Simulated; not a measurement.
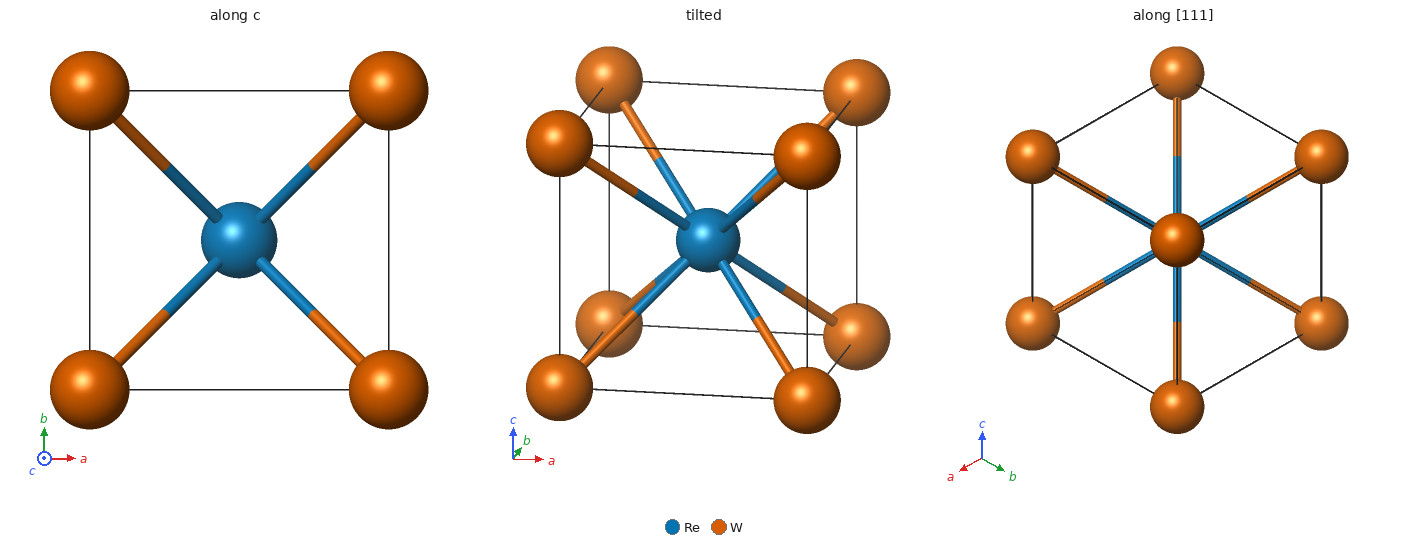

A ball-and-stick rendering, viewed along the c axis, slightly off an axis and along [111]. Lines trace the edges of the conventional unit cell.

> What is the formula unit?

ReW. The cell holds 1 Re, 1 W, counting shared atoms by their share.

> What lattice type does the structure have?

Primitive cubic.

> Name the space group.

Pm-3m (No. 221), with Re on 1b and W on 1a.

> What is the name of this structure type?

Caesium chloride (CsCl, B2) type.

> Which atoms are bonded to Re?

Eight W in a cubic arrangement. Some metal-metal contacts may not be counted.

> What kind of network do the bonds form?

The bonds build a three-dimensional framework.

Its origin is a textbook structure type filled with these elements (whether it is the usual form wasn't checked). Relaxation method: DFT PBE, scalar-relativistic, plane waves, PAW.

The PBE cell relaxation behind this (2 atoms in its input) needed 29 s of wall time on one thread of Arm Neoverse V2, with a peak memory of 0.4 GiB. The host was shared, so the time is rough. The program was a development build.
